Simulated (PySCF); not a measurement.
**Geometry relaxation, with input and output: CH6NO4PSi**

System: CH6NO4PSi, multiplicity 3, SMILES O=P(O)(O)O[C]N[SiH3].
Method: PBE0-D3(BJ)/def2-SVP geometry optimisation, gas phase (PySCF 2.14.0).

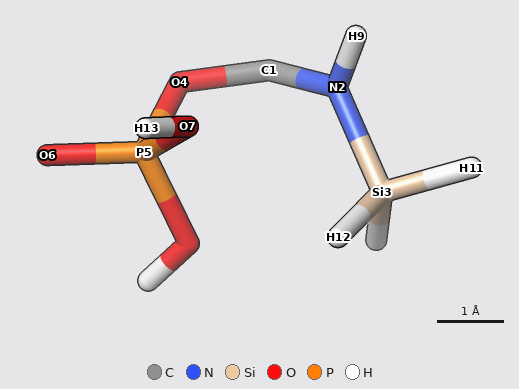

Figure 1. The structure as given in the input (stick view, seen at a tilt; atoms are numbered from 1 in the order of the input). Bond lengths as drawn: C–N 1.37 Å, C–O 1.39 Å, H–N 1.03 Å, H–O 0.92 to 0.96 Å, H–Si 1.46 Å, N–Si 1.77 Å and O–P 1.46 to 1.59 Å.

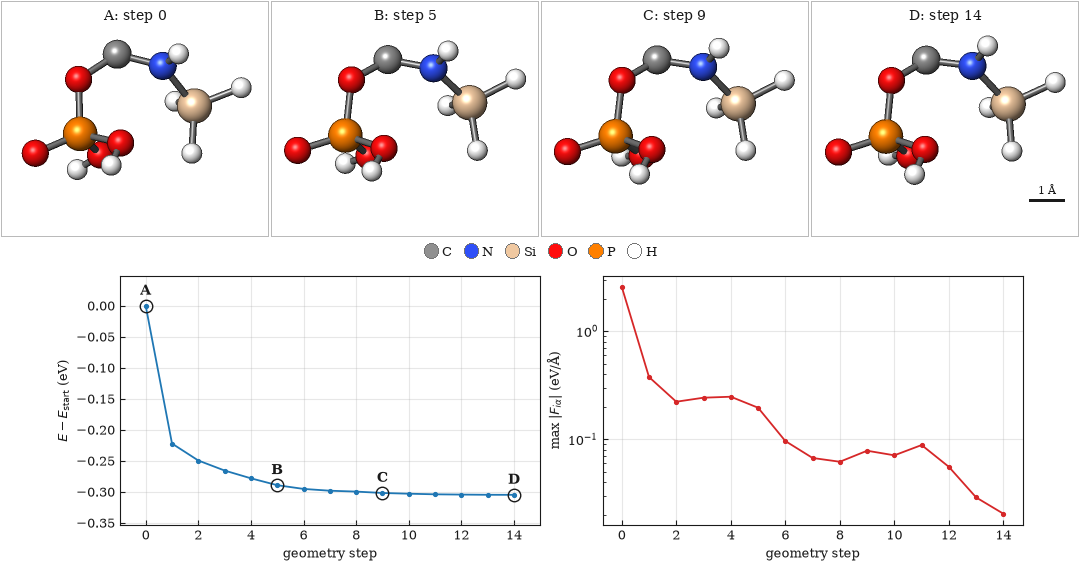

Figure 2. Frames of the relaxation (ball-and-stick view, seen at a tilt) above the curves, on which the letters mark them (steps are counted from 0).

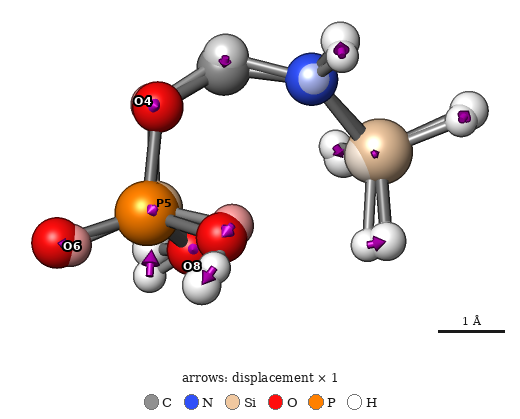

Figure 3. Start (faint) and end (solid) with the displacements as pink arrows, at true length (ball-and-stick view, seen at a tilt). The two geometries are laid on each other by the best rigid fit. After 14 geometry steps the energy has fallen by 0.305 eV. The largest force component goes from 2.6 to 0.021 eV/Å. The atom that moves furthest after the best rigid fit is H14 (0.43 Å). Largest moves by element: H 0.43 Å, O 0.29 Å, C 0.20 Å, P 0.20 Å, Si 0.12 Å, N 0.08 Å. Among the contacts that change: O8–H14 0.923 → 0.967 Å, O4–P5 1.583 → 1.625 Å, Si3–H10 1.460 → 1.488 Å, C1–O4 1.389 → 1.365 Å. Among the angles that change: N2–Si3–H11 100.7° → 105.8°, H10–Si3–H11 114.5° → 110.8°, N2–Si3–H10 104.5° → 108.2°. (Atoms are counted from 1 in the order of the input.)

These pictures come from the run below.

The input:
```
{"job": {"xc": "PBE0", "basis": "def2-SVP", "d3": "d3bj", "grid": 2, "kind": "geom", "shake": 0.01}, "charge": 0, "multiplicity": 3}
C      0.168692    -1.059699     1.492372
N     -1.077163    -0.820019     0.987371
Si    -1.578854    -1.021682    -0.698238
O      1.285646    -0.238013     1.404667
P      1.464746     0.817384     0.237985
O      2.730259     1.545834     0.321359
O      0.176219     1.751496     0.310872
O      1.259570     0.023789    -1.128231
H     -1.741732    -0.343956     1.621925
H     -0.799830    -2.159255    -1.178963
H     -2.999263    -1.293310    -0.526141
H     -1.381054     0.185019    -1.495753
H      0.415877     2.675474     0.222172
H      2.070409    -0.077671    -1.556987
```

The first line tells a small driver script what to run in PySCF; the rest is the geometry in Å.

Launched with:
```bash
OMP_NUM_THREADS=1 python <driver script> task.json out
```

The program's output:
```
step   0  E = -1027.00690181  max force = 0.049941
step   1  E = -1027.01506359  max force = 0.007323
step   2  E = -1027.01606819  max force = 0.004326
step   3  E = -1027.01666218  max force = 0.004715
step   4  E = -1027.01712271  max force = 0.004813
step   5  E = -1027.01752948  max force = 0.003810
step   6  E = -1027.01775032  max force = 0.001875
step   7  E = -1027.01785713  max force = 0.001308
step   8  E = -1027.01790902  max force = 0.001205
step   9  E = -1027.01799087  max force = 0.001524
step  10  E = -1027.01803403  max force = 0.001382
step  11  E = -1027.01807033  max force = 0.001720
step  12  E = -1027.01808615  max force = 0.001082
step  13  E = -1027.01809787  max force = 0.000565
step  14  E = -1027.01810068  max force = 0.000398
optimisation converged
```

Trajectory as extended XYZ (Å, eV, eV/Å), 15 frames, from step=0 to step=14:
```
14
Properties=species:S:1:pos:R:3:forces:R:3 step=0 energy=-27946.28125
C     0.1687   -1.0597    1.4924   -0.2456   0.0678  -0.3697
N    -1.0772   -0.8200    0.9874    0.6048   0.3435   0.7934
Si   -1.5789   -1.0217   -0.6982    0.1690  -0.1330   0.7220
O     1.2856   -0.2380    1.4047   -1.0179  -0.8403   0.5684
P     1.4647    0.8174    0.2380    0.9087   1.2728  -0.0504
O     2.7303    1.5458    0.3214    0.7322   0.2898  -0.0108
O     0.1762    1.7515    0.3109   -0.8199  -0.3543   0.1366
O     1.2596    0.0238   -1.1282   -2.5680  -0.1874   0.7795
H    -1.7417   -0.3440    1.6219    0.3355  -0.1853  -0.2868
H    -0.7998   -2.1593   -1.1790    0.1503  -0.4054  -0.3710
H    -2.9993   -1.2933   -0.5261   -0.7561  -0.1903  -0.2316
H    -1.3811    0.1850   -1.4957   -0.0106   0.3952  -0.3900
H     0.4159    2.6755    0.2222    0.2140   0.3047  -0.0399
H     2.0704   -0.0777   -1.5570    2.3035  -0.3778  -1.2498
14
Properties=species:S:1:pos:R:3:forces:R:3 step=1 energy=-27946.50334
C     0.1649   -1.0383    1.4724    0.1503  -0.2442  -0.2701
N    -1.0776   -0.8320    0.9788    0.0725   0.2717   0.0806
Si   -1.6573   -1.0976   -0.6822    0.1900  -0.0533   0.3765
O     1.2677   -0.2209    1.4018   -0.3094   0.1606   0.0345
P     1.5318    0.8860    0.2565    0.2566   0.0702   0.0145
O     2.8199    1.5859    0.3696    0.0658  -0.0442   0.0413
O     0.2283    1.8176    0.3275   -0.1657  -0.0720   0.0559
O     1.3057    0.0804   -1.1213   -0.3186   0.0125   0.0847
H    -1.7272   -0.3478    1.6056   -0.0017   0.0153  -0.0139
H    -0.9033   -2.2523   -1.2185    0.0281  -0.1023  -0.1190
H    -3.1036   -1.3881   -0.5318   -0.1906  -0.0629  -0.0535
H    -1.4908    0.1051   -1.5309   -0.0180   0.0957  -0.1407
H     0.4886    2.7446    0.2547    0.0289   0.0315  -0.0077
H     2.1462   -0.0574   -1.5677    0.2118  -0.0785  -0.0833
14
Properties=species:S:1:pos:R:3:forces:R:3 step=2 energy=-27946.53068
C     0.1590   -1.0253    1.4133    0.1683  -0.1586  -0.0708
N    -1.0758   -0.7858    0.9208    0.0014   0.2225  -0.1087
Si   -1.6786   -1.2057   -0.6979    0.0270   0.0338   0.1684
O     1.2688   -0.2205    1.3744   -0.1904   0.0448   0.1477
P     1.5599    0.9304    0.2836    0.0691  -0.0811  -0.0259
O     2.8933    1.5425    0.3865   -0.0427  -0.0173  -0.0032
O     0.3048    1.9158    0.4613   -0.0187   0.0125   0.0195
O     1.2234    0.2029   -1.1161   -0.0359   0.0478  -0.0615
H    -1.6998   -0.2269    1.5106    0.0063  -0.0401   0.0219
H    -0.9788   -2.4441   -1.1321    0.0125   0.0094  -0.0190
H    -3.1443   -1.4357   -0.5278   -0.0012  -0.0326  -0.0250
H    -1.4864   -0.1103   -1.6893   -0.0214  -0.0155  -0.0321
H     0.6098    2.8320    0.4263   -0.0128   0.0187  -0.0026
H     2.0382    0.0159   -1.5990    0.0387  -0.0443  -0.0088
14
Properties=species:S:1:pos:R:3:forces:R:3 step=3 energy=-27946.54684
C     0.1726   -1.0390    1.3718    0.1439  -0.1409  -0.0438
N    -1.0741   -0.7769    0.9249   -0.1125   0.1323  -0.1136
Si   -1.7095   -1.1675   -0.6840   -0.0625  -0.0655  -0.0199
O     1.2512   -0.2010    1.3847   -0.0540   0.0087   0.2425
P     1.5748    0.9300    0.2834   -0.0083  -0.0579  -0.1221
O     2.8953    1.5592    0.4340   -0.0500   0.0073  -0.0188
O     0.2946    1.8957    0.3938    0.0810   0.0278  -0.0121
O     1.3032    0.1698   -1.1149    0.0536   0.0849  -0.0667
H    -1.6979   -0.2778    1.5656    0.0155  -0.0282   0.0180
H    -0.9675   -2.3558   -1.1943   -0.0082   0.0638   0.0380
H    -3.1610   -1.4872   -0.4935    0.0822   0.0137  -0.0045
H    -1.6118   -0.0401   -1.6601    0.0194  -0.0181   0.0551
H     0.5820    2.8179    0.3528   -0.0189  -0.0123  -0.0104
H     2.1416   -0.0421   -1.5498   -0.0813  -0.0156   0.0582
14
Properties=species:S:1:pos:R:3:forces:R:3 step=4 energy=-27946.55938
C     0.1754   -1.0470    1.3476   -0.0147  -0.0438   0.0610
N    -1.0841   -0.7656    0.9466   -0.1143  -0.0475  -0.1038
Si   -1.6872   -1.1228   -0.6745   -0.1616  -0.0695  -0.2475
O     1.2118   -0.1691    1.4158    0.1547   0.0270   0.2250
P     1.5637    0.9206    0.2784   -0.0826   0.0881  -0.1464
O     2.8964    1.5243    0.4168    0.0049   0.0142  -0.0265
O     0.3049    1.9181    0.3569    0.1103  -0.0115   0.0124
O     1.2656    0.1368   -1.1025    0.1296   0.0567  -0.0259
H    -1.7230   -0.3541    1.6320    0.0458  -0.0183   0.0217
H    -0.8522   -2.2191   -1.2423   -0.0225   0.0388   0.0613
H    -3.1103   -1.5699   -0.5295    0.0692   0.0321   0.0204
H    -1.6700    0.0525   -1.6002    0.0068  -0.0213   0.0900
H     0.6079    2.8333    0.2808   -0.0103  -0.0350  -0.0094
H     2.0946   -0.1528   -1.5115   -0.1151  -0.0100   0.0676
14
Properties=species:S:1:pos:R:3:forces:R:3 step=5 energy=-27946.57044
C     0.1881   -1.0336    1.3215   -0.1001  -0.0417  -0.0437
N    -1.0847   -0.7879    0.9236   -0.0086  -0.0476   0.1023
Si   -1.7304   -1.1235   -0.6841   -0.0070  -0.0440  -0.1959
O     1.1780   -0.1099    1.4538    0.0739   0.0272   0.1033
P     1.5844    0.9410    0.2918   -0.0881   0.1183  -0.1514
O     2.9284    1.5144    0.4439    0.0578   0.0171  -0.0132
O     0.3550    1.9750    0.3129    0.0509  -0.0609   0.0489
O     1.2896    0.1366   -1.0775    0.0703   0.0423   0.0132
H    -1.7281   -0.4557    1.6455   -0.0222   0.0139   0.0078
H    -0.8439   -2.1320   -1.3229    0.0009  -0.0171   0.0132
H    -3.1103   -1.6732   -0.5131    0.0181   0.0251   0.0372
H    -1.8229    0.0890   -1.5516    0.0120   0.0130   0.0451
H     0.6824    2.8784    0.2079    0.0030  -0.0238  -0.0062
H     2.1079   -0.2335   -1.4376   -0.0609  -0.0219   0.0394
14
Properties=species:S:1:pos:R:3:forces:R:3 step=6 energy=-27946.57645
C     0.1855   -1.0236    1.3338   -0.0666   0.0019  -0.0459
N    -1.0851   -0.7918    0.9178    0.0567  -0.0429   0.0964
Si   -1.7058   -1.1336   -0.7021    0.0435   0.0105  -0.0535
O     1.1746   -0.0941    1.4675    0.0016   0.0003   0.0275
P     1.5761    0.9494    0.2933   -0.0332   0.0338  -0.0101
O     2.9351    1.4966    0.4093    0.0218   0.0096  -0.0119
O     0.3678    2.0035    0.3493    0.0195  -0.0332   0.0154
O     1.2327    0.1477   -1.0650   -0.0005   0.0524  -0.0127
H    -1.7411   -0.4641    1.6309   -0.0167   0.0052  -0.0127
H    -0.8064   -2.1391   -1.3259   -0.0036  -0.0233  -0.0037
H    -3.0831   -1.6852   -0.5368   -0.0202   0.0005   0.0119
H    -1.7923    0.0845   -1.5588   -0.0010   0.0136  -0.0027
H     0.7087    2.8997    0.2310   -0.0006   0.0092  -0.0120
H     2.0268   -0.2644   -1.4301   -0.0007  -0.0376   0.0139
14
Properties=species:S:1:pos:R:3:forces:R:3 step=7 energy=-27946.57936
C     0.1849   -1.0172    1.3393   -0.0046   0.0414  -0.0137
N    -1.0831   -0.8020    0.9099    0.0373  -0.0493   0.0317
Si   -1.6777   -1.1453   -0.7228    0.0247   0.0519   0.0413
O     1.1618   -0.0735    1.4855   -0.0219   0.0049  -0.0491
P     1.5667    0.9628    0.3018    0.0307  -0.0166   0.0672
O     2.9424    1.4744    0.3843   -0.0084   0.0007   0.0017
O     0.3882    2.0455    0.3848   -0.0081  -0.0037   0.0129
O     1.1722    0.1721   -1.0486   -0.0272   0.0254  -0.0414
H    -1.7533   -0.4862    1.6150   -0.0176  -0.0039  -0.0125
H    -0.7684   -2.1484   -1.3372   -0.0044  -0.0126  -0.0059
H    -3.0539   -1.7033   -0.5663   -0.0167  -0.0065  -0.0073
H    -1.7646    0.0779   -1.5716   -0.0034  -0.0052  -0.0208
H     0.7455    2.9325    0.2466   -0.0032   0.0068  -0.0101
H     1.9326   -0.3041   -1.4064    0.0227  -0.0334   0.0061
14
Properties=species:S:1:pos:R:3:forces:R:3 step=8 energy=-27946.58077
C     0.1868   -1.0160    1.3342    0.0288   0.0506   0.0072
N    -1.0857   -0.8174    0.9122    0.0154  -0.0359  -0.0044
Si   -1.6763   -1.1393   -0.7267    0.0022   0.0320   0.0488
O     1.1491   -0.0584    1.4909   -0.0287  -0.0069  -0.0565
P     1.5683    0.9701    0.3043    0.0422  -0.0361   0.0620
O     2.9466    1.4743    0.3919   -0.0221  -0.0013   0.0086
O     0.3947    2.0579    0.3751   -0.0149   0.0101   0.0064
O     1.1769    0.1752   -1.0451   -0.0235   0.0225  -0.0320
H    -1.7617   -0.5248    1.6220   -0.0045  -0.0065  -0.0075
H    -0.7602   -2.1258   -1.3585   -0.0053  -0.0029  -0.0024
H    -3.0471   -1.7142   -0.5763   -0.0061   0.0003  -0.0095
H    -1.7793    0.0959   -1.5567    0.0079  -0.0068  -0.0173
H     0.7542    2.9421    0.2251   -0.0047   0.0047  -0.0095
H     1.9272   -0.3344   -1.3782    0.0134  -0.0238   0.0062
14
Properties=species:S:1:pos:R:3:forces:R:3 step=9 energy=-27946.58300
C     0.1969   -1.0205    1.3270    0.0784   0.0392   0.0134
N    -1.0814   -0.8576    0.9137   -0.0754   0.0060  -0.0524
Si   -1.6703   -1.1262   -0.7355   -0.0261  -0.0112   0.0324
O     1.1284   -0.0361    1.4981   -0.0029  -0.0170  -0.0257
P     1.5679    0.9854    0.3128    0.0313  -0.0425   0.0094
O     2.9446    1.4899    0.4188   -0.0327  -0.0032   0.0186
O     0.3918    2.0706    0.3585   -0.0193   0.0296  -0.0039
O     1.1942    0.1848   -1.0401    0.0051  -0.0033   0.0041
H    -1.7665   -0.5977    1.6277    0.0141  -0.0125   0.0128
H    -0.7658   -2.1056   -1.3958    0.0037   0.0101  -0.0011
H    -3.0454   -1.6976   -0.5992    0.0156   0.0134  -0.0015
H    -1.7689    0.1289   -1.5360    0.0224  -0.0074  -0.0043
H     0.7448    2.9531    0.1835   -0.0043  -0.0055  -0.0039
H     1.9231   -0.3860   -1.3192   -0.0099   0.0041   0.0021
14
Properties=species:S:1:pos:R:3:forces:R:3 step=10 energy=-27946.58417
C     0.2058   -1.0284    1.3206    0.0472   0.0146   0.0094
N    -1.0779   -0.8808    0.9185   -0.0711   0.0234  -0.0435
Si   -1.6692   -1.1101   -0.7349   -0.0245  -0.0294  -0.0009
O     1.1228   -0.0329    1.4972    0.0125  -0.0138   0.0224
P     1.5650    0.9892    0.3150    0.0101  -0.0240  -0.0386
O     2.9315    1.5147    0.4424   -0.0212   0.0023   0.0151
O     0.3713    2.0568    0.3348   -0.0110   0.0136  -0.0063
O     1.2226    0.1764   -1.0394    0.0191   0.0035   0.0204
H    -1.7625   -0.6383    1.6391    0.0209  -0.0159   0.0158
H    -0.7767   -2.0877   -1.4145    0.0018   0.0094   0.0016
H    -3.0509   -1.6671   -0.6082    0.0140   0.0138   0.0034
H    -1.7508    0.1590   -1.5150    0.0218  -0.0037   0.0019
H     0.7106    2.9421    0.1479   -0.0010  -0.0052  -0.0006
H     1.9520   -0.4075   -1.2893   -0.0184   0.0115  -0.0002
14
Properties=species:S:1:pos:R:3:forces:R:3 step=11 energy=-27946.58516
C     0.2216   -1.0454    1.3119   -0.0135  -0.0212  -0.0110
N    -1.0687   -0.9140    0.9227   -0.0266   0.0451  -0.0108
Si   -1.6633   -1.0885   -0.7351   -0.0129  -0.0277  -0.0305
O     1.1229   -0.0386    1.4942    0.0268  -0.0119   0.0759
P     1.5550    0.9939    0.3196   -0.0240   0.0196  -0.0885
O     2.8965    1.5699    0.4830    0.0055   0.0010   0.0024
O     0.3226    2.0179    0.3023    0.0010  -0.0083  -0.0011
O     1.2721    0.1660   -1.0396    0.0280   0.0065   0.0342
H    -1.7484   -0.6855    1.6522    0.0125  -0.0209   0.0124
H    -0.8067   -2.0851   -1.4332    0.0018   0.0017   0.0025
H    -3.0650   -1.5920   -0.6171    0.0042   0.0056   0.0055
H    -1.6884    0.1949   -1.4947    0.0104  -0.0006   0.0067
H     0.6316    2.9114    0.1023    0.0023  -0.0010   0.0046
H     2.0115   -0.4195   -1.2542   -0.0155   0.0123  -0.0023
14
Properties=species:S:1:pos:R:3:forces:R:3 step=12 energy=-27946.58559
C     0.2221   -1.0468    1.3107   -0.0280  -0.0179  -0.0111
N    -1.0680   -0.9079    0.9210    0.0061   0.0327   0.0040
Si   -1.6622   -1.0907   -0.7361    0.0001  -0.0118  -0.0188
O     1.1289   -0.0447    1.4938    0.0161  -0.0116   0.0525
P     1.5526    0.9927    0.3197   -0.0215   0.0247  -0.0556
O     2.8909    1.5759    0.4831    0.0112   0.0031  -0.0011
O     0.3145    2.0101    0.3068    0.0043  -0.0141  -0.0025
O     1.2731    0.1662   -1.0402    0.0129   0.0094   0.0189
H    -1.7451   -0.6762    1.6518    0.0016  -0.0181   0.0047
H    -0.8097   -2.0965   -1.4257   -0.0001  -0.0033   0.0003
H    -3.0672   -1.5829   -0.6162   -0.0021   0.0013   0.0032
H    -1.6747    0.1879   -1.5036    0.0025   0.0009   0.0020
H     0.6193    2.9060    0.1118    0.0021   0.0010   0.0036
H     2.0187   -0.4077   -1.2627   -0.0051   0.0039  -0.0002
14
Properties=species:S:1:pos:R:3:forces:R:3 step=13 energy=-27946.58591
C     0.2234   -1.0483    1.3063   -0.0192  -0.0018  -0.0030
N    -1.0662   -0.9027    0.9162    0.0290   0.0136   0.0111
Si   -1.6599   -1.0940   -0.7406    0.0095   0.0052   0.0040
O     1.1337   -0.0494    1.4957    0.0020  -0.0069   0.0014
P     1.5497    0.9948    0.3228   -0.0093   0.0108   0.0028
O     2.8837    1.5875    0.4886    0.0056   0.0029  -0.0007
O     0.3036    2.0021    0.3117    0.0033  -0.0032  -0.0021
O     1.2777    0.1706   -1.0387   -0.0057  -0.0005  -0.0065
H    -1.7421   -0.6768    1.6497   -0.0111  -0.0119  -0.0046
H    -0.8132   -2.1107   -1.4214   -0.0021  -0.0051  -0.0019
H    -3.0686   -1.5736   -0.6170   -0.0054  -0.0024  -0.0016
H    -1.6594    0.1794   -1.5163   -0.0033   0.0004  -0.0026
H     0.6029    2.9012    0.1223   -0.0007   0.0034   0.0036
H     2.0281   -0.3950   -1.2650    0.0073  -0.0045   0.0001
14
Properties=species:S:1:pos:R:3:forces:R:3 step=14 energy=-27946.58599
C     0.2242   -1.0491    1.3046   -0.0049   0.0010   0.0014
N    -1.0651   -0.9032    0.9142    0.0203   0.0094   0.0060
Si   -1.6575   -1.0945   -0.7432    0.0060   0.0043   0.0064
O     1.1346   -0.0505    1.4965   -0.0047  -0.0008  -0.0138
P     1.5477    0.9971    0.3246    0.0030   0.0025   0.0205
O     2.8791    1.5949    0.4934    0.0005   0.0014  -0.0011
O     0.2977    1.9993    0.3126    0.0012  -0.0022  -0.0047
O     1.2818    0.1728   -1.0379   -0.0107  -0.0016  -0.0102
H    -1.7428   -0.6843    1.6482   -0.0094  -0.0079  -0.0046
H    -0.8140   -2.1150   -1.4225   -0.0020  -0.0030  -0.0018
H    -3.0680   -1.5693   -0.6196   -0.0026  -0.0018  -0.0019
H    -1.6522    0.1779   -1.5205   -0.0027  -0.0001  -0.0017
H     0.5938    2.9001    0.1263   -0.0004   0.0015   0.0039
H     2.0342   -0.3910   -1.2623    0.0064  -0.0027   0.0017
```

Results in brief:

| quantity | value |
| --- | --- |
| outcome | converged |
| total energy | −1027.018101 hartree |
| ⟨S²⟩ | 2.005 |
| dipole moment | 2.80 D |
| point group | C1 |
| hardware | 1 CPU thread, shared host |
| wall time | 9 min |
| peak memory | 0.8 GiB |

Hardware: one thread of Arm Neoverse N1. The machine was shared with other jobs.
